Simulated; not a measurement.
# Molecular dynamics of BN2H5ClF (part 5 of 5)

The same run, continued: BN2H5ClF; RHF/def2-SVP. It belongs to a series of runs on one base structure; here: dynamics from the highest image of the converged band.

Geometry of the input (Å):
```
B  0.0310  0.0661  0.1016
N  -0.0143  0.0537  1.6435
H  -0.8821  -0.3231  1.9944
H  0.7665  -0.4072  2.0832
N  1.2373  -0.1226  -0.5607
H  2.0888  0.2314  -0.1740
H  1.2309  -0.0750  -1.5609
F  -1.1435  -0.1038  -0.4598
Cl 0.0536  2.7411  0.7937
H  0.0131  1.1017  1.8103
```

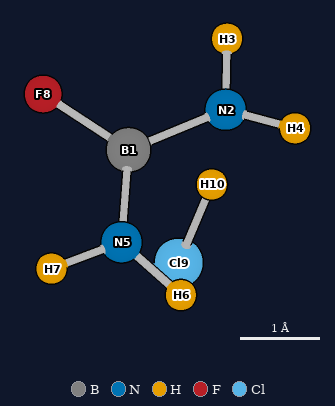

Figure 1. The geometry at step 176 of the log (ball-and-stick view, seen at a tilt; atoms are numbered from 1 in the order of the input).

## Trajectory as extended XYZ, continued
```
10
Properties=species:S:1:pos:R:3:forces:R:3 step=151 time_fs=75.5 energy=-18918.74276 temperature=236.7
B     0.0219   -0.1519    0.1341    0.1763  -0.0221  -2.0867
N    -0.0414    0.0772    1.5281    0.8258  -0.1789   1.9914
H    -0.9076   -0.0379    2.0070   -0.3249  -0.2507   0.0632
H     0.7498   -0.1362    2.1222   -0.3962  -0.1386  -0.3451
N     1.2243   -0.1697   -0.6074   -1.5999  -0.4204   1.2182
H     2.1157    0.0757   -0.2813    0.7613   0.2267   0.4351
H     1.1676   -0.2782   -1.5759    0.0041  -0.0707  -1.3003
F    -1.1517   -0.2684   -0.5103    0.6410  -0.1421   0.3436
Cl    0.0768    2.8864    0.8858    0.1124  -0.8922   0.9267
H     0.0864    1.5625    1.4967   -0.1999   1.8891  -1.2462
10
Properties=species:S:1:pos:R:3:forces:R:3 step=154 time_fs=77.0 energy=-18918.81862 temperature=309.9
B     0.0215   -0.1598    0.1267    0.1727   0.0843  -1.2995
N    -0.0426    0.0637    1.5294    0.8300  -0.0939   0.9689
H    -0.9058   -0.0316    2.0014   -0.6399  -0.3222   0.3078
H     0.7478   -0.1419    2.1105   -0.0865  -0.2085  -0.0033
N     1.2250   -0.1736   -0.6062   -1.7391  -0.4989   0.7956
H     2.1159    0.0741   -0.2918    0.9424   0.2816   0.5405
H     1.1603   -0.2891   -1.5754    0.0466  -0.0643  -1.2012
F    -1.1517   -0.2736   -0.5099    0.5201  -0.1567   0.1753
Cl    0.0775    2.8980    0.8879    0.0820  -0.9162   0.9013
H     0.0769    1.5928    1.4858   -0.1283   1.8947  -1.1854
10
Properties=species:S:1:pos:R:3:forces:R:3 step=157 time_fs=78.5 energy=-18919.00602 temperature=489.1
B     0.0214   -0.1675    0.1167    0.0551   0.1872  -0.1016
N    -0.0425    0.0500    1.5323    0.0009  -0.2543  -0.0009
H    -0.9165   -0.0321    2.0018   -0.2291  -0.2830   0.1685
H     0.7442   -0.1519    2.0988    0.3342  -0.2654   0.4213
N     1.2233   -0.1781   -0.6038   -0.5648  -0.3875  -0.6136
H     2.1342    0.0779   -0.2915   -0.0937  -0.0088   0.1992
H     1.1543   -0.3010   -1.5985    0.1875   0.1071   0.2029
F    -1.1511   -0.2790   -0.5093    0.3074  -0.1672  -0.0680
Cl    0.0783    2.9090    0.8906    0.0502  -0.2888   0.5540
H     0.0646    1.6631    1.4499   -0.0477   1.3606  -0.7619
10
Properties=species:S:1:pos:R:3:forces:R:3 step=159 time_fs=79.5 energy=-18919.06441 temperature=544.5
B     0.0214   -0.1725    0.1098   -0.0436   0.2453   0.7238
N    -0.0424    0.0406    1.5343   -0.5077  -0.4198  -0.3712
H    -0.9270   -0.0359    2.0044    0.2344  -0.2344  -0.0277
H     0.7452   -0.1618    2.0954    0.3903  -0.2421   0.5270
N     1.2215   -0.1815   -0.6026    0.3112  -0.2746  -1.3894
H     2.1469    0.0808   -0.2883   -0.8164  -0.2174  -0.0377
H     1.1523   -0.3080   -1.6136    0.2630   0.2041   0.9742
F    -1.1505   -0.2827   -0.5089    0.1442  -0.1724  -0.2409
Cl    0.0789    2.9162    0.8925    0.0510   0.9032  -0.0224
H     0.0558    1.7268    1.4164   -0.0264   0.2082  -0.1357
10
Properties=species:S:1:pos:R:3:forces:R:3 step=162 time_fs=81.0 energy=-18918.94176 temperature=427.7
B     0.0213   -0.1795    0.1009   -0.1346   0.2995   1.6899
N    -0.0428    0.0260    1.5369   -0.5209  -0.6172  -0.5115
H    -0.9377   -0.0457    2.0073    0.6606  -0.1871  -0.2021
H     0.7528   -0.1805    2.0992    0.0010  -0.0991   0.3026
N     1.2193   -0.1870   -0.6027    0.9087  -0.1726  -1.7378
H     2.1505    0.0809   -0.2845   -1.1658  -0.3293  -0.1479
H     1.1540   -0.3147   -1.6183    0.2891   0.2266   1.1667
F    -1.1495   -0.2884   -0.5086   -0.0761  -0.1770  -0.4568
Cl    0.0798    2.9277    0.8954    0.1437   3.9791  -1.3904
H     0.0419    1.8193    1.3667   -0.1059  -2.9229   1.2872
10
Properties=species:S:1:pos:R:3:forces:R:3 step=165 time_fs=82.5 energy=-18918.88999 temperature=379.8
B     0.0210   -0.1859    0.0952   -0.1101   0.2798   2.1041
N    -0.0440    0.0104    1.5386    0.1938  -0.6655  -0.5048
H    -0.9351   -0.0596    2.0063    0.4679  -0.1985  -0.0994
H     0.7602   -0.2014    2.1094   -0.5100   0.0574  -0.0815
N     1.2184   -0.1927   -0.6053    0.3719  -0.2041  -1.0335
H     2.1308    0.0745   -0.2833   -0.4562  -0.1393   0.0936
H     1.1618   -0.3168   -1.5999    0.2154   0.0963   0.1574
F    -1.1486   -0.2943   -0.5089   -0.2157  -0.1727  -0.5662
Cl    0.0807    2.9415    0.8974    0.2489   5.1595  -1.8599
H     0.0256    1.8518    1.3433   -0.2058  -4.2128   1.7902
10
Properties=species:S:1:pos:R:3:forces:R:3 step=168 time_fs=84.0 energy=-18919.10219 temperature=580.7
B     0.0205   -0.1918    0.0937   -0.0238   0.1748   1.9295
N    -0.0448   -0.0061    1.5396    0.8818  -0.4851  -0.6278
H    -0.9232   -0.0779    2.0035   -0.1503  -0.2568   0.1697
H     0.7574   -0.2212    2.1181   -0.5950   0.0942  -0.2367
N     1.2179   -0.1987   -0.6095   -0.7599  -0.3267   0.1024
H     2.1021    0.0654   -0.2798    0.7405   0.1994   0.5049
H     1.1742   -0.3169   -1.5789    0.1080  -0.0765  -1.2490
F    -1.1479   -0.3003   -0.5097   -0.2560  -0.1562  -0.5480
Cl    0.0818    2.9582    0.8984    0.1130   2.1520  -0.6229
H     0.0054    1.8013    1.3553   -0.0584  -1.3191   0.5778
10
Properties=species:S:1:pos:R:3:forces:R:3 step=170 time_fs=85.0 energy=-18919.13610 temperature=614.6
B     0.0201   -0.1955    0.0949    0.0173   0.0756   1.5577
N    -0.0447   -0.0176    1.5397    0.9329  -0.2222  -0.7137
H    -0.9161   -0.0931    2.0032   -0.4819  -0.2936   0.2795
H     0.7485   -0.2334    2.1214   -0.3397   0.0381  -0.1449
N     1.2171   -0.2030   -0.6123   -1.1395  -0.3717   0.4292
H     2.0900    0.0612   -0.2720    1.1137   0.3030   0.6135
H     1.1839   -0.3176   -1.5776    0.0691  -0.1017  -1.5192
F    -1.1476   -0.3045   -0.5106   -0.2391  -0.1402  -0.4758
Cl    0.0826    2.9703    0.8988   -0.0331   0.0862   0.1835
H    -0.0091    1.7472    1.3722    0.1004   0.6265  -0.2098
10
Properties=species:S:1:pos:R:3:forces:R:3 step=173 time_fs=86.5 energy=-18919.06399 temperature=546.0
B     0.0195   -0.2010    0.0991    0.0212  -0.0866   0.8219
N    -0.0435   -0.0350    1.5390    0.2169   0.2253  -0.5959
H    -0.9141   -0.1211    2.0075   -0.4378  -0.2909   0.1363
H     0.7304   -0.2512    2.1243    0.2785  -0.1021   0.1560
N     1.2145   -0.2099   -0.6161   -0.5049  -0.2503  -0.0205
H     2.0904    0.0598   -0.2501    0.4729   0.0927   0.2598
H     1.1997   -0.3202   -1.6006    0.0469   0.0388  -0.4434
F    -1.1474   -0.3109   -0.5124   -0.1827  -0.1110  -0.3220
Cl    0.0837    2.9883    0.8995   -0.1881  -1.5954   0.8019
H    -0.0286    1.6800    1.3926    0.2770   2.0795  -0.7942
10
Properties=species:S:1:pos:R:3:forces:R:3 step=176 time_fs=88.0 energy=-18918.96710 temperature=453.5
B     0.0190   -0.2066    0.1050   -0.0086  -0.2433   0.1139
N    -0.0419   -0.0521    1.5373   -0.6767   0.4113  -0.0481
H    -0.9207   -0.1552    2.0144    0.0767  -0.2010  -0.2456
H     0.7179   -0.2711    2.1303    0.6100  -0.1558   0.2670
N     1.2112   -0.2172   -0.6199    0.6545   0.0028  -0.5826
H     2.1003    0.0602   -0.2231   -0.6205  -0.2661  -0.3389
H     1.2164   -0.3219   -1.6327   -0.0117   0.1967   0.9621
F    -1.1474   -0.3174   -0.5146   -0.1221  -0.0774  -0.1716
Cl    0.0847    3.0054    0.9007   -0.2618  -2.1839   0.9828
H    -0.0422    1.6560    1.3965    0.3602   2.5168  -0.9391
10
Properties=species:S:1:pos:R:3:forces:R:3 step=178 time_fs=89.0 energy=-18918.96544 temperature=452.5
B     0.0187   -0.2106    0.1091   -0.0170  -0.3344  -0.2547
N    -0.0414   -0.0632    1.5362   -0.8438   0.3028   0.4593
H    -0.9250   -0.1805    2.0166    0.3644  -0.1180  -0.4436
H     0.7163   -0.2861    2.1373    0.4730  -0.0873   0.0875
N     1.2095   -0.2221   -0.6228    1.0656   0.1341  -0.5935
H     2.1011    0.0578   -0.2082   -0.9758  -0.3946  -0.5855
H     1.2275   -0.3210   -1.6446   -0.0680   0.2300   1.3610
F    -1.1475   -0.3217   -0.5162   -0.0896  -0.0540  -0.0943
Cl    0.0853    3.0161    0.9018   -0.2759  -2.2360   0.9718
H    -0.0471    1.6696    1.3881    0.3670   2.5576  -0.9081
10
Properties=species:S:1:pos:R:3:forces:R:3 step=181 time_fs=90.5 energy=-18919.12993 temperature=609.9
B     0.0181   -0.2172    0.1148    0.0068  -0.4316  -0.6099
N    -0.0416   -0.0794    1.5351   -0.3901  -0.0445   1.0158
H    -0.9247   -0.2203    2.0118    0.3971  -0.0227  -0.4700
H     0.7214   -0.3099    2.1483   -0.0168   0.0999  -0.3642
N     1.2081   -0.2292   -0.6280    0.7848   0.1857   0.0304
H     2.0854    0.0472   -0.1963   -0.6576  -0.3253  -0.5368
H     1.2428   -0.3155   -1.6389   -0.1320   0.1646   0.8742
F    -1.1476   -0.3284   -0.5186   -0.0565  -0.0213  -0.0177
Cl    0.0860    3.0309    0.9039   -0.2214  -1.6549   0.7174
H    -0.0481    1.7351    1.3597    0.2857   2.0501  -0.6391
10
Properties=species:S:1:pos:R:3:forces:R:3 step=184 time_fs=92.0 energy=-18919.26169 temperature=733.9
B     0.0176   -0.2247    0.1193    0.0508  -0.4626  -0.7786
N    -0.0423   -0.0957    1.5355    0.3418  -0.2604   0.9304
H    -0.9167   -0.2608    1.9975   -0.0386  -0.0160  -0.1848
H     0.7264   -0.3316    2.1519   -0.3105   0.2210  -0.5954
N     1.2079   -0.2361   -0.6330   -0.3487   0.0522   1.1203
H     2.0568    0.0301   -0.1952    0.4478  -0.0086  -0.0356
H     1.2554   -0.3066   -1.6161   -0.1436   0.0302  -0.5619
F    -1.1479   -0.3350   -0.5211   -0.0349   0.0030   0.0315
Cl    0.0867    3.0449    0.9065    0.0205   0.5579  -0.0873
H    -0.0432    1.8420    1.3184    0.0155  -0.1168   0.1612
10
Properties=species:S:1:pos:R:3:forces:R:3 step=186 time_fs=93.0 energy=-18919.14194 temperature=619.8
B     0.0173   -0.2301    0.1215    0.0649  -0.4505  -0.8403
N    -0.0426   -0.1068    1.5366    0.6124  -0.2317   0.5476
H    -0.9112   -0.2880    1.9853   -0.3898  -0.0524   0.0584
H     0.7265   -0.3436    2.1475   -0.2356   0.2079  -0.4961
N     1.2076   -0.2406   -0.6355   -1.0513  -0.0684   1.6240
H     2.0415    0.0181   -0.1957    1.1390   0.1904   0.3144
H     1.2620   -0.3001   -1.6055   -0.1421  -0.0259  -1.3399
F    -1.1481   -0.3394   -0.5227   -0.0207   0.0128   0.0633
Cl    0.0871    3.0543    0.9082    0.3151   3.1368  -0.9704
H    -0.0393    1.9148    1.2917   -0.2919  -2.7190   1.0390
10
Properties=species:S:1:pos:R:3:forces:R:3 step=189 time_fs=94.5 energy=-18918.98353 temperature=471.6
B     0.0170   -0.2391    0.1233    0.0380  -0.4169  -0.9076
N    -0.0423   -0.1237    1.5388    0.2879  -0.0481  -0.1305
H    -0.9103   -0.3298    1.9685   -0.5361  -0.0784   0.2471
H     0.7233   -0.3581    2.1330    0.2111   0.0581  -0.0422
N     1.2058   -0.2475   -0.6372   -0.9485  -0.0668   1.3503
H     2.0391    0.0035   -0.1907    1.1297   0.1763   0.3096
H     1.2693   -0.2908   -1.6129   -0.1985  -0.0007  -1.0139
F    -1.1484   -0.3461   -0.5251    0.0023   0.0191   0.1173
Cl    0.0879    3.0702    0.9102    0.5875   5.3074  -1.6782
H    -0.0396    1.9691    1.2722   -0.5734  -4.9501   1.7482
10
Properties=species:S:1:pos:R:3:forces:R:3 step=192 time_fs=96.0 energy=-18919.23489 temperature=707.9
B     0.0167   -0.2489    0.1233   -0.0241  -0.3928  -0.9593
N    -0.0416   -0.1407    1.5409   -0.5906   0.0714  -0.4520
H    -0.9199   -0.3731    1.9565   -0.0732   0.0047   0.1571
H     0.7246   -0.3715    2.1175    0.5889  -0.1036   0.3778
N     1.2027   -0.2544   -0.6369    0.3382   0.1760   0.4178
H     2.0591   -0.0078   -0.1800    0.0329  -0.1335  -0.2616
H     1.2723   -0.2815   -1.6402   -0.3092   0.0570   0.4611
F    -1.1487   -0.3527   -0.5274    0.0239   0.0184   0.1700
Cl    0.0890    3.0890    0.9113    0.2292   2.1276  -0.6294
H    -0.0510    1.9268    1.2871   -0.2160  -1.8252   0.7186
10
Properties=species:S:1:pos:R:3:forces:R:3 step=195 time_fs=97.5 energy=-18919.22028 temperature=696.3
B     0.0163   -0.2595    0.1214   -0.0623  -0.3654  -0.9612
N    -0.0418   -0.1575    1.5424   -0.9445   0.0431  -0.2527
H    -0.9309   -0.4162    1.9479    0.4869   0.1221   0.0272
H     0.7375   -0.3867    2.1093    0.3433  -0.0932   0.3190
N     1.2000   -0.2611   -0.6359    1.3290   0.3645  -0.1217
H     2.0802   -0.0218   -0.1747   -0.8431  -0.3437  -0.6761
H     1.2686   -0.2710   -1.6587   -0.3633   0.0576   1.3431
F    -1.1490   -0.3593   -0.5294    0.0376   0.0107   0.2003
Cl    0.0903    3.1092    0.9120   -0.1871  -1.2683   0.4620
H    -0.0671    1.8447    1.3177    0.2035   1.4725  -0.3401
10
Properties=species:S:1:pos:R:3:forces:R:3 step=197 time_fs=98.5 energy=-18919.10781 temperature=589.3
B     0.0161   -0.2670    0.1190   -0.0558  -0.3331  -0.8800
N    -0.0426   -0.1688    1.5431   -0.6739  -0.0029  -0.0322
H    -0.9332   -0.4437    1.9426    0.6370   0.1546   0.0290
H     0.7506   -0.3981    2.1078   -0.0964  -0.0020   0.0663
N     1.1993   -0.2652   -0.6353    1.3912   0.3630  -0.0864
H     2.0855   -0.0350   -0.1786   -0.9157  -0.3359  -0.6632
H     1.2619   -0.2633   -1.6562   -0.3412   0.0367   1.2304
F    -1.1492   -0.3636   -0.5307    0.0365   0.0023   0.1950
Cl    0.0911    3.1223    0.9126   -0.3314  -2.3863   0.8175
H    -0.0759    1.8033    1.3355    0.3497   2.5036  -0.6763
10
Properties=species:S:1:pos:R:3:forces:R:3 step=200 time_fs=100.0 energy=-18919.03617 temperature=520.2
B     0.0156   -0.2787    0.1141   -0.0109  -0.2588  -0.5467
N    -0.0447   -0.1856    1.5441    0.0882  -0.0135  -0.0086
H    -0.9258   -0.4822    1.9356    0.4213   0.0919   0.1858
H     0.7673   -0.4148    2.1060   -0.6473   0.1208  -0.2605
N     1.1999   -0.2710   -0.6343    0.5681   0.1564   0.4620
H     2.0784   -0.0603   -0.1955   -0.2029  -0.1291  -0.2120
H     1.2460   -0.2512   -1.6327   -0.2446   0.0186   0.0939
F    -1.1494   -0.3702   -0.5323    0.0130  -0.0119   0.1353
Cl    0.0921    3.1408    0.9139   -0.4085  -2.9592   0.9990
H    -0.0827    1.7868    1.3497    0.4237   2.9848  -0.8484
```

## Key numbers

```csv
quantity,value
outcome,finished
mean temperature over the second half,359 K
trajectory,"200 steps, 100 fs"
ensemble,nve
temperature in the input,100.0 K
time step,0.5 fs
potential energy (last step),−18919.0362 eV
mean-field energy (last step),−18919.0362 eV
largest force (length of the vector) (last step),3.150 eV/Å
wall time,3.6 min (CPU time 6.9 min)
peak memory,0.19 GiB
```

## Notes

So short a trajectory is not equilibrated.

Hardware: 2 threads of Arm Neoverse V1. The host was shared with other jobs. The program was a development build.
